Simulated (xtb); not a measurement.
**Frequency calculation of SnH₂SeClF**

The run: frequency calculation of SnH₂SeClF, SMILES [F][SnH]([Cl])[SeH]. Method and program: GFN1-xTB (xtb 6.7.1).

The geometry was optimised with GFN1-xTB.

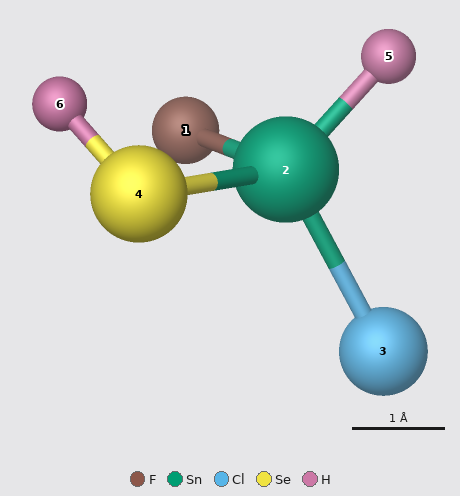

**Figure 1.** The input geometry (ball-and-stick view, seen at a tilt; atoms are numbered from 1 in the order of the input). Sticks mark near contacts. Bond lengths as drawn: Cl–Sn 2.31 Å, F–Sn 1.92 Å, H–Se 1.43 Å, H–Sn 1.68 Å and Se–Sn 2.45 Å.

### Input (mol.xyz)
```
6

F     -0.45773     0.14234    -1.74261
Sn     0.40944     0.31562    -0.04316
Cl     2.56321    -0.47340    -0.31987
Se    -0.90476    -1.12982     1.43014
H      0.48830     1.99488    -0.01804
H     -2.09847    -0.84963     0.69354
```

### File xtb.inp
```
$symmetry
   desy=0.05
$end
```

Command:
```bash
xtb mol.xyz --hess -I xtb.inp --gfn 1 --parallel 1 > run.log
```

### Log
```
* xtb version 6.7.1
   ID    Z sym.   atoms
    1    9 F      1
    2   50 Sn     2
    3   17 Cl     3
    4   34 Se     4
    5    1 H      5, 6

           -------------------------------------------------
          |                Calculation Setup                |
           -------------------------------------------------

          program call               : xtb mol.xyz --hess -I xtb.inp --gfn 1 --parallel 1
          coordinate file            : mol.xyz
          omp threads                :                     1

           -------------------------------------------------
          |                 G F N 1 - x T B                 |
           -------------------------------------------------

      * Hamiltonian:
        H0-scaling (s, p, d)           1.850000    2.250000    2.000000
        zeta-weighting                 0.000000
      * Dispersion:
        s8                             2.400000
        a1                             0.630000
        a2                             5.000000
        s9                             0.000000
      * Repulsion:
        kExp                           1.500000
        rExp                           1.000000
      * Coulomb:
        alpha                          2.000000
        third order                    atomic
        anisotropic                    false
      * Halogen bond correction:
        rad-scale                      1.300000
        damping                        0.440000

          ...................................................
          :                      SETUP                      :
          :.................................................:
          :  # basis functions                  38          :
          :  # atomic orbitals                  35          :
          :  # shells                           15          :
          :  # electrons                        26          :
          :  # halogen bonds                     0          :
          :  max. iterations                   250          :
          :  Hamiltonian                  GFN1-xTB          :
          :  restarted?                      false          :
          :  GBSA solvation                  false          :
          :  PC potential                    false          :
          :  electronic temp.          300.0000000     K    :
          :  accuracy                    1.0000000          :
          :  -> integral cutoff          0.2500000E+02      :
          :  -> integral neglect         0.1000000E-07      :
          :  -> SCF convergence          0.1000000E-05 Eh   :
          :  -> wf. convergence          0.2000000E-04 e    :
          :  Broyden damping             0.4000000          :
          :  net charge                          0          :
          :  unpaired electrons                  0          :
          ...................................................

 iter      E             dE          RMSdq      gap      omega  full diag
   1    -16.2615630 -0.162616E+02  0.439E+00    2.86       0.0  T
   2    -16.3566476 -0.950845E-01  0.343E+00    3.98       1.0  T
   3    -16.4050424 -0.483948E-01  0.141E+00    3.65       1.0  T
   4    -16.4050467 -0.432362E-05  0.322E-01    3.63       1.0  T
   5    -16.4051135 -0.668397E-04  0.293E-02    3.62       1.4  T
   6    -16.4051163 -0.278015E-05  0.420E-03    3.62       9.7  T
   7    -16.4051164 -0.696508E-07  0.874E-04    3.62      46.7  T
   8    -16.4051164 -0.122315E-08  0.403E-04    3.62     101.2  T
   9    -16.4051164 -0.137728E-09  0.696E-05    3.62     586.2  T
  10    -16.4051164 -0.147473E-10  0.228E-06    3.62   17921.7  T

   *** convergence criteria satisfied after 10 iterations ***

         #    Occupation            Energy/Eh            Energy/eV
      -------------------------------------------------------------
         1        2.0000           -0.9582711             -26.0759
       ...           ...                  ...                  ...
         7        2.0000           -0.4972234             -13.5301
         8        2.0000           -0.4934611             -13.4278
         9        2.0000           -0.4792353             -13.0407
        10        2.0000           -0.4729315             -12.8691
        11        2.0000           -0.4661008             -12.6832
        12        2.0000           -0.4566364             -12.4257
        13        2.0000           -0.4303727             -11.7110 (HOMO)
        14                         -0.2973737              -8.0920 (LUMO)
        15                         -0.2009722              -5.4687
        16                         -0.1673200              -4.5530
        17                         -0.1659565              -4.5159
        18                         -0.1073564              -2.9213
       ...                                ...                  ...
        35                          1.1723847              31.9022
      -------------------------------------------------------------
                  HL-Gap            0.1329990 Eh            3.6191 eV
             Fermi-level           -0.3638732 Eh           -9.9015 eV

 SCC (total)                   0 d,  0 h,  0 min,  0.012 sec
 SCC setup                      ...        0 min,  0.000 sec (  1.207%)
 Dispersion                     ...        0 min,  0.000 sec (  0.450%)
 classical contributions        ...        0 min,  0.000 sec (  0.199%)
 integral evaluation            ...        0 min,  0.003 sec ( 24.779%)
 iterations                     ...        0 min,  0.004 sec ( 34.406%)
 molecular gradient             ...        0 min,  0.005 sec ( 36.708%)
 printout                       ...        0 min,  0.000 sec (  2.062%)

         :::::::::::::::::::::::::::::::::::::::::::::::::::::
         ::                     SUMMARY                     ::
         :::::::::::::::::::::::::::::::::::::::::::::::::::::
         :: total energy             -16.384709188885 Eh    ::
         :: gradient norm              0.000048274082 Eh/a0 ::
         :: HOMO-LUMO gap              3.619086962967 eV    ::
         ::.................................................::
         :: SCC energy               -16.405116367371 Eh    ::
         :: -> electrostatic           0.032879397074 Eh    ::
         :: repulsion energy           0.022696109076 Eh    ::
         :: dispersion energy         -0.002288930590 Eh    ::
         :: halogen bond corr.         0.000000000000 Eh    ::
         :: add. restraining           0.000000000000 Eh    ::
         :: total charge              -0.000000000000 e     ::
         :::::::::::::::::::::::::::::::::::::::::::::::::::::

           -------------------------------------------------
          |                Numerical Hessian                |
           -------------------------------------------------
step length          :   0.00500
SCC accuracy         :   0.30000
Hessian scale factor :   1.00000
frozen atoms in %    :   0.00000    0
RMS gradient         :   0.00005
estimated CPU  time      0.01 min

writing file <hessian>.

 projected vibrational frequencies (cm⁻¹)
eigval :       -0.00    -0.00     0.00     0.00     0.00     0.00
eigval :       45.34    92.21   110.52   116.63   261.50   358.67
eigval :      454.98   486.31   504.39   640.06  1780.59  2445.94
           -------------------------------------------------
          |                Property Printout                |
           -------------------------------------------------

    * Orbital Energies and Occupations

         #    Occupation            Energy/Eh            Energy/eV
      -------------------------------------------------------------
         1        2.0000           -0.9582711             -26.0759
         2        2.0000           -0.9094808             -24.7482
         3        2.0000           -0.8781697             -23.8962
         4        2.0000           -0.7576464             -20.6166
         5        2.0000           -0.5348505             -14.5540
         6        2.0000           -0.5061337             -13.7726
         7        2.0000           -0.4972234             -13.5301
         8        2.0000           -0.4934611             -13.4278
         9        2.0000           -0.4792353             -13.0407
        10        2.0000           -0.4729315             -12.8691
        11        2.0000           -0.4661008             -12.6832
        12        2.0000           -0.4566364             -12.4257
        13        2.0000           -0.4303727             -11.7110 (HOMO)
        14                         -0.2973738              -8.0920 (LUMO)
        15                         -0.2009722              -5.4687
        16                         -0.1673199              -4.5530
        17                         -0.1659565              -4.5159
        18                         -0.1073564              -2.9213
        19                         -0.1008872              -2.7453
        20                         -0.0909323              -2.4744
        21                         -0.0790677              -2.1515
        22                         -0.0649728              -1.7680
        23                         -0.0512452              -1.3945
        24                         -0.0342426              -0.9318
       ...                                ...                  ...
        35                          1.1723847              31.9022
      -------------------------------------------------------------
                  HL-Gap            0.1329990 Eh            3.6191 eV
             Fermi-level           -0.3638732 Eh           -9.9015 eV

  Mulliken/CM5 charges         n(s)   n(p)   n(d)
     1F    -0.35285 -0.38366   1.829  5.524  0.000
     2Sn    0.30740  0.29159   1.907  1.378  0.408
     3Cl   -0.15656 -0.16321   1.944  5.221 -0.009
     4Se    0.04606 -0.00859   1.962  4.025 -0.033
     5H     0.06740  0.11827   0.933  0.000  0.000
     6H     0.08856  0.14559   0.911  0.000  0.000

Wiberg/Mayer (AO) data.
largest (>0.10) Wiberg bond orders for each atom

 ---------------------------------------------------------------------------
     #   Z sym  total        # sym  WBO       # sym  WBO       # sym  WBO
 ---------------------------------------------------------------------------
     1   9 F    1.096 --     2 Sn   0.846     4 Se   0.105
     2  50 Sn   3.024 --     3 Cl   0.912     1 F    0.846     4 Se   0.701
                             5 H    0.564
     3  17 Cl   1.264 --     2 Sn   0.912     4 Se   0.167     5 H    0.124
     4  34 Se   2.193 --     6 H    0.990     2 Sn   0.701     5 H    0.230
                             3 Cl   0.167     1 F    0.105
     5   1 H    1.000 --     2 Sn   0.564     4 Se   0.230     3 Cl   0.124
     6   1 H    0.995 --     4 Se   0.990
 ---------------------------------------------------------------------------

Topologies differ in total number of bonds
Writing topology from bond orders to xtbtopo.mol

 dipole moment from electron density (au)
     X       Y       Z
  -0.8286   0.3790   1.8249  total (Debye):    5.184

           -------------------------------------------------
          |               Frequency Printout                |
           -------------------------------------------------
 projected vibrational frequencies (cm⁻¹)
eigval :       -0.00    -0.00     0.00     0.00     0.00     0.00
eigval :       45.34    92.21   110.52   116.63   261.50   358.67
eigval :      454.98   486.31   504.39   640.06  1780.59  2445.94
 reduced masses (amu)
   1: 72.42   2: 56.97   3: 73.88   4: 69.20   5: 77.86   6: 72.49   7: 32.55   8: 37.01
   9: 44.87  10: 32.58  11: 85.84  12: 59.74  13: 33.89  14:  3.00  15:  2.73  16:  3.21
  17:  2.19  18:  1.99
 IR intensities (km·mol⁻¹)
   1:  0.04   2:  3.12   3:  0.56   4:  0.29   5:  0.46   6:  1.68   7:  3.84   8:  6.95
   9: 13.59  10: 21.10  11:  9.61  12:125.67  13:131.60  14: 31.59  15:135.60  16: 29.70
  17:621.41  18:179.87
 Raman intensities (Ä⁴*amu⁻¹)
   1:  0.00   2:  0.00   3:  0.00   4:  0.00   5:  0.00   6:  0.00   7:  0.00   8:  0.00
   9:  0.00  10:  0.00  11:  0.00  12:  0.00  13:  0.00  14:  0.00  15:  0.00  16:  0.00
Molecule has no symmetry elements
It seems to be the C1 point group
  17:  0.00  18:  0.00
 output can be read by thermo (or use thermo option).
 writing <g98.out> molden fake output.
 recommended (thermochemical) frequency scaling factor: 1.0
           -------------------------------------------------
          |             Thermodynamic Functions             |
           -------------------------------------------------

c1  symmetry found (for desy threshold:  0.50E-01) used in thermo

          ...................................................
          :                      SETUP                      :
          :.................................................:
          :  # frequencies                          12      :
          :  # imaginary freq.                       0      :
          :  linear?                             false      :
          :  only rotor calc.                    false      :
          :  symmetry                               c1      :
          :  rotational number                       1      :
          :  scaling factor                  1.0000000      :
          :  rotor cutoff                   50.0000000 cm⁻¹ :
          :  imag. cutoff                  -20.0000000 cm⁻¹ :
          :.................................................:

    mode    ω/cm⁻¹     T·S(HO)/kcal·mol⁻¹    T·S(FR)/kcal·mol⁻¹   T·S(vib)
   ------------------------------------------------------------------------
       1     45.34    -1.49402 ( 40.34%)    -1.08528 ( 59.66%)    -1.25016
       2     92.21    -1.07712 ( 92.04%)    -0.87512 (  7.96%)    -1.06105
       3    110.52    -0.97191 ( 95.98%)    -0.82148 (  4.02%)    -0.96586
       4    116.63    -0.94082 ( 96.73%)    -0.80555 (  3.27%)    -0.93640
       5    261.50    -0.49246 ( 99.87%)    -0.56639 (  0.13%)    -0.49256
   ------------------------------------------------------------------------

   temp. (K)  partition function   enthalpy   heat capacity  entropy
                                   cal/mol     cal/K/mol   cal/K/mol   J/K/mol
 298.15  VIB   193.                 2943.291     15.225     19.424
         ROT  0.551E+06              888.752      2.981     29.252
         INT  0.106E+09             3832.043     18.206     48.675
         TR   0.392E+28             1481.254      4.968     42.479
         TOT                        5313.2971    23.1737    91.1542   381.3893

       T/K    H(0)-H(T)+PV         H(T)/Eh          T*S/Eh         G(T)/Eh
   ------------------------------------------------------------------------
    298.15    0.846728E-02    0.250914E-01    0.433103E-01   -0.182189E-01
   ------------------------------------------------------------------------

         :::::::::::::::::::::::::::::::::::::::::::::::::::::
         ::                  THERMODYNAMIC                  ::
         :::::::::::::::::::::::::::::::::::::::::::::::::::::
         :: total free energy         -16.402928089404 Eh   ::
         ::.................................................::
         :: total energy              -16.384709188885 Eh   ::
         :: zero point energy           0.016624132585 Eh   ::
         :: G(RRHO) w/o ZPVE           -0.034843033104 Eh   ::
         :: G(RRHO) contrib.           -0.018218900519 Eh   ::
         :::::::::::::::::::::::::::::::::::::::::::::::::::::

           -------------------------------------------------
          | TOTAL ENERGY              -16.384709188885 Eh   |
          | TOTAL ENTHALPY            -16.359617778373 Eh   |
          | TOTAL FREE ENERGY         -16.402928089404 Eh   |
          | GRADIENT NORM               0.000048271085 Eh/α |
          | HOMO-LUMO GAP               3.619086650411 eV   |
           -------------------------------------------------

------------------------------------------------------------------------
------------------------------------------------------------------------
 total:
 *  cpu-time:     0 d,  0 h,  0 min,  0.553 sec
 * ratio c/w:     0.976 speedup
 SCF:
 *  cpu-time:     0 d,  0 h,  0 min,  0.012 sec
 * ratio c/w:     0.969 speedup
 analytical hessian:
 *  cpu-time:     0 d,  0 h,  0 min,  0.525 sec
 * ratio c/w:     0.976 speedup
```

### File vibspectrum
```
$vibrational spectrum
#  mode     symmetry     wave number   IR intensity    selection rules
#                         cm**(-1)      (km*mol⁻¹)        IR
     1                      -0.00         0.00000          -
     2                      -0.00         0.00000          -
     3                       0.00         0.00000          -
     4                       0.00         0.00000          -
     5                       0.00         0.00000          -
     6                       0.00         0.00000          -
     7        a             45.34         3.84016         YES
     8        a             92.21         6.94938         YES
     9        a            110.52        13.59367         YES
    10        a            116.63        21.09745         YES
    11        a            261.50         9.60656         YES
    12        a            358.67       125.67241         YES
    13        a            454.98       131.60298         YES
    14        a            486.31        31.59226         YES
    15        a            504.39       135.59838         YES
    16        a            640.06        29.69902         YES
    17        a           1780.59       621.41410         YES
    18        a           2445.94       179.87332         YES
$end
```

### Standard error
```
normal termination of xtb
```

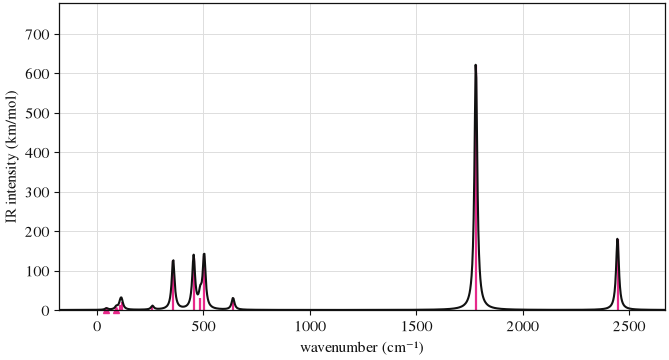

**Figure 2.** Harmonic infrared spectrum, unscaled: sticks (degenerate modes added up, dark ones marked on the axis) with a Lorentzian envelope of 16 cm⁻¹ full width, scaled to the tallest stick. 12 modes from 45 to 2446 cm⁻¹, none imaginary. The strongest line is at 1781 cm⁻¹ (621 km/mol). All modes, in cm⁻¹ (km/mol): 45 (3.8), 92 (6.9), 111 (13.6), 117 (21), 262 (9.6), 359 (126), 455 (132), 486 (32), 504 (136), 640 (30), 1781 (621), 2446 (180).

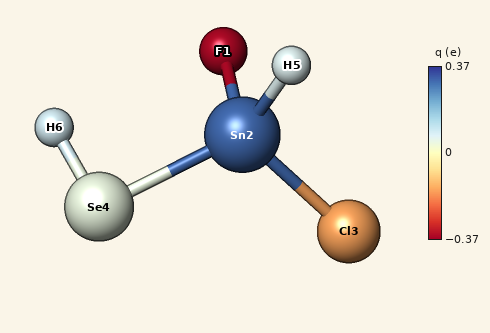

**Figure 3.** Mulliken charges, as the colour of each atom (ball-and-stick view, seen on its broad side; atoms are numbered from 1 in the order of the input). By element: F −0.35, Sn +0.31, Cl −0.16, Se +0.05 and H +0.07 to +0.09 e.

### Summary

- outcome: converged
- electrons treated: 26
- total energy: −16.384709 hartree
- dispersion energy: −0.002289 hartree
- basis functions: 38
- HOMO: −11.71 eV
- LUMO: −8.09 eV
- zero-point energy: 0.016624 hartree
- dipole moment: 5.18 D
- wavenumbers, lowest and highest: 45 and 2446 cm⁻¹
- hardware: 1 thread of Intel Xeon @ 2.50GHz (Skylake/Cascade Lake), 189 GiB of memory available, shared host
- wall time: 0.61 s
- peak memory: 0.072 GiB

### Remarks

Settings noted for this run: method = gfn1-xtb; task = frequencies; x = {"symmetry_threshold": 0.05}; geo = {"prev": "A"}.
